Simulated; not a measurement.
# Single-point calculation of Sn2Ge2H4N

Sn2Ge2H4N (slab, 18 atoms in the cell), computed with DFT PBE+D3(BJ), scalar-relativistic, plane waves, PAW, no spin polarisation.

It belongs to a series of runs on one base structure; here: N2 at a top H site.

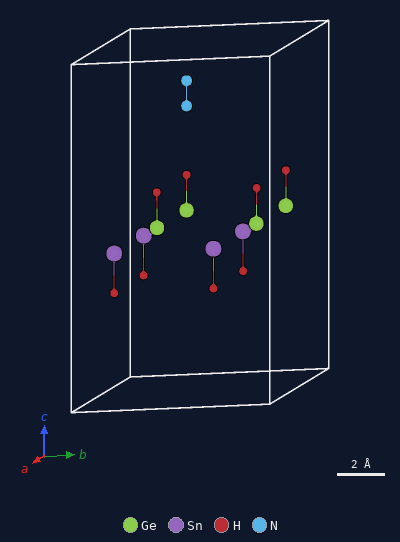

Figure 1. The input geometry (ball-and-stick view of the cell of the calculation, with the vacuum cut short, seen slightly off an axis).

## Key numbers

- outcome: converged
- electrons treated: 130
- free energy: −42170.5293 eV
- work function, top face: 4.46 eV
- work function, bottom face: 4.67 eV
- Fermi energy: −2.570 eV
- gap on the k-point mesh: 0.71 eV
- work function (upper face): 4.46 eV
- largest force (length of the vector): 0.034 eV/Å
- hardware: 4 threads of Arm Neoverse V1, 24 GiB of memory available, shared host
- wall time: 3.4 min (CPU time 13 min)
- peak memory: 6.5 GiB

## Notes

The program warns: the exchange-correlation potential is rough where the density is thin.

## The input
```yaml
crystal:
  lattice:
    - [8.7322753762, 0.0, 0.0]
    - [-4.3661376881, 7.5623723086, 0.0]
    - [0.0, 0.0, 24.3932182942]
  atoms:
    - { symbol: Ge, position: [0.1666666667, 0.3333333333, 0.4639211653] }
    - { symbol: Ge, position: [0.1671656713, 0.8335828356, 0.4643464885] }
    - { symbol: Ge, position: [0.6664171644, 0.3328343287, 0.4643464885] }
    - { symbol: Ge, position: [0.6664171644, 0.8335828356, 0.4643464885] }
    - { symbol: Sn, position: [0.3333402574, 0.1666597426, 0.4317501361] }
    - { symbol: Sn, position: [0.3333402574, 0.6666805148, 0.4317501361] }
    - { symbol: Sn, position: [0.8333194852, 0.1666597426, 0.4317501361] }
    - { symbol: Sn, position: [0.8333333333, 0.6666666667, 0.4326362084] }
    - { symbol: H, position: [0.1666666667, 0.3333333333, 0.5274793261] }
    - { symbol: H, position: [0.1691404716, 0.8345702358, 0.528010192] }
    - { symbol: H, position: [0.6654297642, 0.3308595284, 0.528010192] }
    - { symbol: H, position: [0.6654297642, 0.8345702358, 0.528010192] }
    - { symbol: H, position: [0.3339176269, 0.1660823731, 0.360668205] }
    - { symbol: H, position: [0.3339176269, 0.6678352538, 0.360668205] }
    - { symbol: H, position: [0.8321647462, 0.1660823731, 0.360668205] }
    - { symbol: H, position: [0.8333333333, 0.6666666667, 0.3615553689] }
    - { symbol: "N", position: [0.1666666667, 0.3333333333, 0.6504018264] }
    - { symbol: "N", position: [0.1666666667, 0.3333333333, 0.69558634] }
basis:
  ecutwfc: 600.0
  fft_grid_basis: typed
kpoints:
  mp_grid: { grid: [12, 12, 1] }
hamiltonian:
  xc: pbe
  dispersion: d3bj
  pseudopotentials: { kind: paw }
scf:
  occupations: { method: gaussian, width: 0.05 }
output:
  forces: true
  eigenvalues: true
  band_densities:
    - { e_range: [-2.35, -1.55] }
    - { e_range: [-1.55, -0.95] }
    - { e_range: [-0.95, -0.6] }
    - { e_range: [-0.6, 0.0] }
    - { e_range: [0.0, 0.6] }
    - { e_range: [0.6, 0.95] }
    - { e_range: [0.95, 1.55] }
    - { e_range: [1.55, 2.15] }
  band_residual_tolerance: 1.0e-05
  write_potential: true
  elf: true
  write_density: true
  volumetric_format: npy
efield:
  axis: 3
  dipole_correction: true
  ramp_width: 0.04
checkpoint:
  read: start.run
  write: ck
  compress: false
  write_wavefunctions: false
  write_every: 100000
```

Launched with:
```bash
dft run input.yaml --threads 4 --pin off --max-ram 8847MiB --backend cpu --events-out ev --progress --plain --runs-dir out
```

## Log
```
Engine: dft, aarch64-unknown-linux-gnu
Pseudopotentials: kind: paw
Pseudopotential: Ge, paw, valence charge 14, recommended cutoff 420 eV (normal), Ge.paw
Pseudopotential: Sn, paw, valence charge 14, recommended cutoff 420 eV (normal), Sn.paw
Pseudopotential: H, paw, valence charge 1, recommended cutoff 420 eV (normal), H.paw
Pseudopotential: N, paw, valence charge 5, recommended cutoff 420 eV (normal), N.paw
Functional definition: PBE
  parameter kappa = 0.804
  parameter beta = 0.06672455060314922
  exchange = pbe_x(kappa = kappa, mu = beta*pi^2/3)
  correlation = pbe_c(beta = beta)
Crystal: 18 atoms, lattice volume = 1610.848 Å³
Basis set: ecut = 600 eV, 53791 PW (Γ), exchange–correlation on 144×144×400 points (8 copies of the dense FFT grid, shifted against one another)
Bands: 83, of which v1, the nominal top of the filled ones, is band 65 counted from 1 (64 counted from 0)
Symmetry: 6 space group operations
Space group: P3m1 (ITA 156), of the structure as read, at distance tolerance 1.2e-4 Å
k-points: 19 of 144 (time reversal used)
Non-local potential: Ge, projectors of the file, l = 0: 2, l = 1: 2, l = 2: 3, l = 3: 1
Non-local potential: Sn, projectors of the file, l = 0: 2, l = 1: 2, l = 2: 2, l = 3: 2
Non-local potential: H, projectors of the file, l = 0: 2, l = 1: 1
Non-local potential: N, projectors of the file, l = 0: 2, l = 1: 2, l = 2: 1
PAW form: soft (Blöchl's): semilocal exchange-correlation on the pseudo side does not see the compensation charge
PAW one-centre angular grid: Ge, 590 points (default); XC on 64 Gauss nodes
PAW one-centre angular grid: Sn, 590 points (default); XC on 64 Gauss nodes
PAW one-centre angular grid: H, 110 points (default); XC on 64 Gauss nodes
PAW one-centre angular grid: N, 110 points (default); XC on 64 Gauss nodes
Initial density: read from a saved state, or passed on in memory by an earlier SCF of this step, an earlier step, the calling program or the single point that the run made first
Stability of the state it starts from, as read at its close in the unpolarized treatment: not read negative (Ritz values of 1 − χ₀K, real part plus size of imaginary part, from 1.0 to 1.1, by its mixing steps under the symmetry group of the SCF that read it)
Initial wavefunctions: pseudopotential atomic-orbital guess
Functional: x = pbe(κ = 0.804, μ = 0.2195149727645171), c = pbe(β = 0.06672455060314922)
iter 1 solved again at ethr=2.43e-7 eV; its pass at ethr=3.10e-3 eV (dr2=3.16e-4 eV) is discarded
SCF iter   1: F=—  HF=-42170.529317 eV  |F-HF|=—  |Δ(HF+E_count)|=         —  Δρ=1.97e-5  dr2=6.27e-6  ethr=2.43e-7  p=0.075 e·Å  D=8.38e-3 V/Å  ΔV_dip=-0.20 eV  dr2_dipole=3.54e-10  V_vac-E_F(+/−)=4.46/4.67 eV  ⟨swp⟩=4.3  Hψ=12507  notcnv=0
efield: sawtooth ramp at fractional position 0.9800 (handed on by an earlier solve), width 0.0400; the density the first Hamiltonian is built on has a dipole p = 0.075 e·Å; the dipole correction subtracts the counter field D = 8.38e-3 V/Å, which shifts the + side's vacuum level by -0.20 eV against the − side's; the planar-averaged density in the ramp window peaks in size at 7.6e-7 e/Å³
preconditioner: auto → Resta (q_TF=auto, 1.794 Å⁻¹)  ε∞=1.5  [insulator: Δε(μ)=0.705 eV  Ē_g=8.654 eV  σ=0.050 eV  W_gap=1.00  n_scr=174 (ndim 8)  ℏωp=6.4 eV  f_vac=0.747  D(μ)=0.00/eV (n_scr^D=0)  ε∞_Penn≈1.5  vacuum switching on, ρ_ref=5.4e-3 e/Å³]
SCF iter   2: F=—  HF=-42170.529295 eV  |F-HF|=—  |Δ(HF+E_count)|=   2.25e-5  Δρ=9.40e-6  dr2=1.15e-6  ethr=4.82e-9  p=0.075 e·Å  D=8.38e-3 V/Å  ΔV_dip=-0.20 eV  dr2_dipole=8.74e-10  V_vac-E_F(+/−)=4.46/4.67 eV  ⟨swp⟩=2.3  Hψ=2293  notcnv=0
SCF iter   3: F=-42170.529295 eV  HF=-42170.529295 eV  |F-HF|=4.90e-8  |Δ(HF+E_count)|=   1.36e-7  Δρ=1.68e-6  dr2=6.66e-8  ethr=7.69e-11  p=0.075 e·Å  D=8.37e-3 V/Å  ΔV_dip=-0.20 eV  dr2_dipole=1.88e-9  V_vac-E_F(+/−)=4.46/4.67 eV  ⟨swp⟩=22.1  Hψ=15398  notcnv=0
SCF 1 converged in 3 iterations: F = -42170.529295 eV  dr2 = 6.66e-8
  greatest PAW one-centre occupation: 0.998 electrons in one spin orbital (limit 2), on the Ge atom at site 0 (counted from 0), in its partial waves of l = 2
WARN: The output density's exchange-correlation potential varies sharply where the density is thin. Do not read a vacuum level from v_tot or v_xc, or from such a field of the output density. On a cell that repeats whose density bears no net charge and no dipole along the vacuum's axis use v_es (v_loc + v_h of the components); under efield.dipole_correction with no amplitude use v_es + v_field, which holds any external_charges[].barrier, or the levels of the report's work_function block, which leave it out; under a non-zero efield.amplitude the vacuum is tilted and has no level; on a cell that repeats and bears such a dipole with no correction it is tilted too, and efield.dipole_correction with no amplitude gives each side of its ramp a level where efield: is served; in a cell that repeats whose density bears a net charge (total_charge, or a fill off its count) it is curved and has none; of a slab under crystal.periodic whose density bears no net charge use v_es, which has a level on each side, short of where the two are joined; of another it falls or rises all the way out and has none; of a slab beside external_charges read slab_vacuum_level instead, which it has where they leave it neutral. The grid or the basis barely resolves most such structure, and the values can differ between equally converged runs; as a rule a tighter scf.convergence.dr2_threshold does not remove it. Where the density itself ripples (under the LDA too) a higher basis.ecutwfc lessens it. The files hold the spikes' plane waves up to the density's cutoff. Files: v_tot_of_output_density and the like, and their columns of v_z.tsv (output.write_potential); v_xc_of_output_density and the like, and their columns of v_comp_z.tsv (output.write_potential_components). Measured: with its Gaussian average of σ = 0.25 Å subtracted twice, the exchange-correlation potential is over 0.1 eV at 10352 of the grid points where the equally averaged density (valence and model cores) is under 1e-3 e/Å³, and 1.24 eV at the most among them, at an averaged density of 5.5e-4 e/Å³. The input density's (outcome.potential() and, of a run that writes arrays, v_tot and v_xc) is over 0.1 eV, so measured, at 10331 points of its own thin density, 1.24 eV at the most. See output.write_potential in the manual, Limitations
SCF converged after 3 iterations
Free energy (F): -42170.529295 eV
Harris-Foulkes:  -42170.529295 eV  (|F-HF|=4.90e-8)
Internal energy: -42170.529295 eV  (E = F + TS)
E sigma→0 (E₀):  -42170.529295 eV
Fermi energy:    -2.570308 eV
Dipole field:    D = 0.008394 V/Å  (p = 0.074724 e·Å, saw-weighted, corrected)
Work function:   Φ+ = 4.4646 eV   Φ− = 4.6693 eV
Levels:          The Fermi level and band energies are counted from a zero that moves with the ramp; work functions are not
--- Per-component energies (eV) ---
  E_band       = -2451.517988
  E_kinetic    = 1545.981379
  E_local      = -79147.517537  (includes V_loc(G=0)·N_el)
  E_nonlocal   = 1657.953363
  E_hartree    = 38550.825020
  E_xc         = -2010.151257
  E_vxc        = -869.480377  (∫ρ·V_xc dr)
  E_paw        = -24898.200652  (= ΣΔE_a)
  E_vpaw       = -2741.050332  (= ΣTr[D̂ρ^β])
  E_aug_tail   = -0.000109  (compensation charges beyond the density's cutoff)
  E_efield     = 0.000314  (sawtooth field / dipole correction)
  E_vefield    = 0.927585  (∫n·V_field dr)
  E_ewald      = 22131.973558
  E_disp       = -1.393374  (pairwise vdW)
  E_smearing   = -0.000000  (= −TS)
  E_closure    = 0.000000  (closes the sum)
  Σ components = -42170.529295   (vs F -42170.529295, Δ=0.00e0)
--- Forces (eV/Å), atoms counted from 1 ---
  atom   1  Ge     0.00000000    -0.00000000    -0.00933218
  atom   2  Ge     0.00666763     0.00384956     0.00062583
  atom   3  Ge     0.00000000    -0.00769912     0.00062583
  atom   4  Ge    -0.00666763     0.00384956     0.00062583
  atom   5  Sn     0.00149972    -0.00086587     0.00071264
  atom   6  Sn    -0.00000000     0.00173173     0.00071264
  atom   7  Sn    -0.00149972    -0.00086587     0.00071264
  atom   8  Sn     0.00000000     0.00000000     0.00088599
  atom   9  H      0.00000000    -0.00000000    -0.00019462
  atom  10  H     -0.00415419    -0.00239842    -0.00221971
  atom  11  H     -0.00000000     0.00479684    -0.00221971
  atom  12  H      0.00415419    -0.00239842    -0.00221971
  atom  13  H     -0.00022760     0.00013140     0.00413288
  atom  14  H      0.00000000    -0.00026281     0.00413288
  atom  15  H      0.00022760     0.00013140     0.00413288
  atom  16  H     -0.00000000     0.00000000    -0.00197786
  atom  17  N      0.00000000    -0.00000000     0.03425824
  atom  18  N     -0.00000000    -0.00000000    -0.03345257
  max |Σ_I F_I| component: 5.81e-5 eV/Å
--- Band table (eV; the first three rows and the last of 19) ---
  k-point 0: bands = ["-26.8446", "-26.8445", "-26.8445", "-26.8444", "-26.8439", "-26.8439", "-26.8321", "-26.8321", "-26.8271", "-26.8271", "-26.8264", "-26.8109", "-26.7890", "-26.7890", "-26.7890", "-26.7880", "-26.7880", "-26.7872", "-26.7728", "-26.7728", "-26.3239", "-23.8117", "-23.8117", "-23.8112", "-23.8075", "-23.7991", "-23.7991", "-23.7887", "-23.7873", "-23.7873", "-23.7796", "-23.7796", "-23.7789", "-23.7349", "-23.7349", "-23.7335", "-23.7308", "-23.7308", "-23.7303", "-23.7263", "-23.7263", "-13.1362", "-11.7113", "-11.6612", "-11.6612", "-11.6384", "-9.8816", "-9.8782", "-9.8782", "-9.7554", "-9.7554", "-8.6810", "-8.4168", "-6.2626", "-6.2626", "-6.2359", "-5.5057", "-5.5057", "-5.4930", "-5.2502", "-4.2759", "-4.2759", "-4.2682", "-2.9242", "-2.9242", "-2.2188", "-1.1677", "-1.1564", "-1.1564", "-0.1907", "-0.1907", "0.6979", "0.6979", "0.7067", "0.7599", "0.8921", "0.8921", "1.3223", "1.4475", "1.4475", "1.4907", "1.8735", "2.1325"]
  k-point 1: bands = ["-26.8451", "-26.8450", "-26.8443", "-26.8442", "-26.8437", "-26.8437", "-26.8321", "-26.8321", "-26.8271", "-26.8271", "-26.8264", "-26.8109", "-26.7890", "-26.7890", "-26.7889", "-26.7880", "-26.7880", "-26.7872", "-26.7728", "-26.7728", "-26.3239", "-23.8116", "-23.8115", "-23.8110", "-23.8075", "-23.7990", "-23.7988", "-23.7889", "-23.7875", "-23.7875", "-23.7798", "-23.7796", "-23.7790", "-23.7349", "-23.7348", "-23.7334", "-23.7309", "-23.7308", "-23.7303", "-23.7264", "-23.7263", "-13.1209", "-11.7263", "-11.6965", "-11.6650", "-11.6456", "-9.8702", "-9.8679", "-9.8184", "-9.7554", "-9.7554", "-8.6832", "-8.4169", "-6.2541", "-6.2534", "-6.2274", "-5.5059", "-5.5010", "-5.4878", "-5.2524", "-4.3499", "-4.3446", "-4.2569", "-3.2437", "-2.9605", "-1.9085", "-1.1540", "-1.0445", "-1.0380", "-0.1905", "-0.1904", "0.7138", "0.7159", "0.7249", "0.7633", "0.8544", "0.9525", "1.3530", "1.4480", "1.4547", "1.4992", "1.8992", "2.1455"]
  k-point 2: bands = ["-26.8456", "-26.8455", "-26.8442", "-26.8441", "-26.8433", "-26.8433", "-26.8320", "-26.8320", "-26.8271", "-26.8271", "-26.8264", "-26.8109", "-26.7890", "-26.7890", "-26.7889", "-26.7881", "-26.7880", "-26.7872", "-26.7728", "-26.7728", "-26.3239", "-23.8113", "-23.8109", "-23.8105", "-23.8075", "-23.7986", "-23.7979", "-23.7895", "-23.7882", "-23.7881", "-23.7808", "-23.7796", "-23.7790", "-23.7348", "-23.7345", "-23.7332", "-23.7309", "-23.7307", "-23.7302", "-23.7268", "-23.7265", "-13.0753", "-11.8544", "-11.7092", "-11.6753", "-11.6544", "-9.8419", "-9.8400", "-9.7555", "-9.7554", "-9.6604", "-8.6912", "-8.4173", "-6.2254", "-6.2248", "-6.1997", "-5.5079", "-5.4998", "-5.4630", "-5.2595", "-4.5374", "-4.5313", "-4.2087", "-3.7560", "-3.0613", "-1.4386", "-1.1336", "-0.7225", "-0.7181", "-0.1901", "-0.1895", "0.7061", "0.7610", "0.7687", "0.7992", "0.8499", "1.1246", "1.4120", "1.4500", "1.4757", "1.5269", "1.9657", "2.1833"]
  k-point 18: bands = ["-26.8475", "-26.8456", "-26.8455", "-26.8430", "-26.8429", "-26.8424", "-26.8319", "-26.8318", "-26.8271", "-26.8266", "-26.8266", "-26.8109", "-26.7890", "-26.7889", "-26.7884", "-26.7883", "-26.7881", "-26.7874", "-26.7728", "-26.7728", "-26.3239", "-23.8092", "-23.8088", "-23.8080", "-23.8061", "-23.7951", "-23.7946", "-23.7937", "-23.7909", "-23.7868", "-23.7864", "-23.7854", "-23.7776", "-23.7344", "-23.7332", "-23.7311", "-23.7310", "-23.7306", "-23.7293", "-23.7289", "-23.7283", "-12.4411", "-12.4388", "-12.4363", "-11.6931", "-11.2673", "-10.1649", "-9.7555", "-9.7555", "-9.0322", "-9.0289", "-9.0280", "-8.4203", "-5.9362", "-5.7369", "-5.7108", "-5.7060", "-5.6949", "-5.5747", "-5.3638", "-5.3628", "-5.3576", "-4.2999", "-4.2974", "-4.2964", "-0.1936", "-0.1932", "0.2761", "0.2809", "0.2897", "0.6432", "0.6543", "0.6616", "1.1682", "1.1709", "1.1928", "1.2138", "1.2529", "1.2579", "1.8999", "1.9067", "2.0444", "2.2822"]
--- Band densities, each state counted as filled ---
  window                                       electrons  max residual (eV)  cut levels
  e_range: [-2.35, -1.55]                       4.125000             3.3e-9           0
  e_range: [-1.55, -0.95]                       2.083333             3.4e-9           0
  e_range: [-0.95, -0.6]                        0.500000             3.1e-9           0
  e_range: [-0.6, 0]                            0.444444             2.8e-9           0
  e_range: [0, 0.6]                             0.013889             3.1e-6           0
  e_range: [0.6, 0.95]                          0.083333             3.0e-6           0
  e_range: [0.95, 1.55]                         1.125000             3.3e-6           0
  e_range: [1.55, 2.15]                         3.000000             3.4e-6           0
```

## File band_densities.tsv
```
# window	n_electrons	max_residual_ev	n_cut_levels
# fermi_ev = -2.570308
# range_zeros_ev = -2.570308
# range_zeros_ev: from where a range's energies are measured, in spin up and in spin down where the run solves two channels
e_range_-2.35_-1.55	4.125000	3.251e-9	0
e_range_-1.55_-0.95	2.083333	3.371e-9	0
e_range_-0.95_-0.6	0.500000	3.121e-9	0
e_range_-0.6_0	0.444444	2.831e-9	0
e_range_0_0.6	0.013889	3.145e-6	0
e_range_0.6_0.95	0.083333	2.954e-6	0
e_range_0.95_1.55	1.125000	3.329e-6	0
e_range_1.55_2.15	3.000000	3.446e-6	0
```

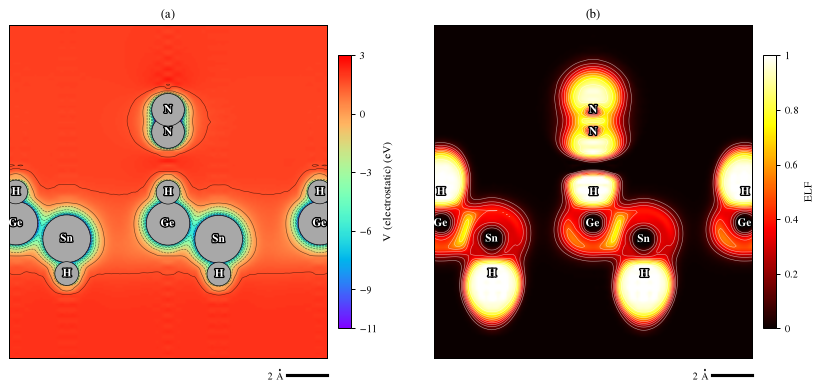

Figure 2. (a) electrostatic potential energy of an electron; (b) ELF on the (110) plane of the calculation cell, a cut from vacuum to vacuum. Grey discs, where drawn, cover atomic cores. The section cuts through Ge, Sn, H and N sites. N–N (1.10 Å): the ELF peaks at about 0.85 between the atoms (inside overlapping PAW spheres, so only a guide); a double or triple bond. Ge–H (1.55 Å): the ELF climbs to about 1 towards the hydrogen, as it does in any bond to H. Sn–H (1.73 Å): the ELF climbs to about 1 towards the hydrogen. The fields are those of the smooth PAW valence density.

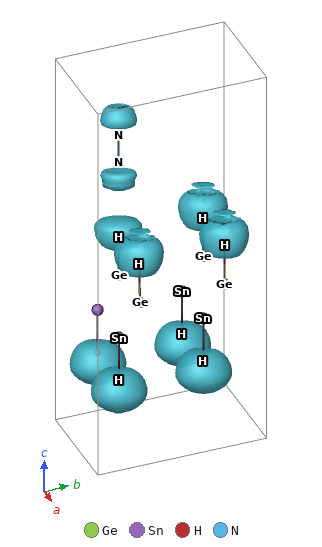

Figure 3. Isosurface of the electron localisation function at 0.9 (cyan), seen slightly off an axis. Only the valence region is drawn (cores and ρ < 0.01 e/Å³ removed). Sticks mark near contacts. Counts are for one cell; the picture repeats the cell along the surface.  Values along the shortest contacts: N–N (1.10 Å): the ELF peaks at about 0.85 between the atoms (inside overlapping PAW spheres, so only a guide) (a double or triple bond). Ge–H (1.55 Å): the ELF climbs to about 1 towards the hydrogen.

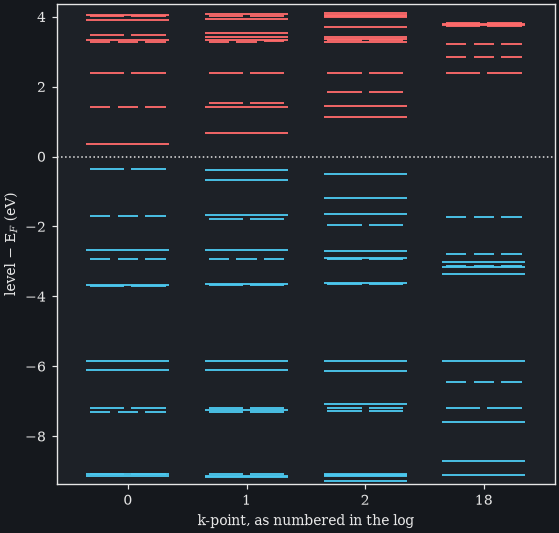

Figure 4. Kohn–Sham levels near the Fermi level (dotted) at the few k-points that the log prints; levels within 0.02 eV of each other stand side by side. Among these points the highest filled and lowest empty levels are 0.71 eV apart, which is the gap on the mesh.
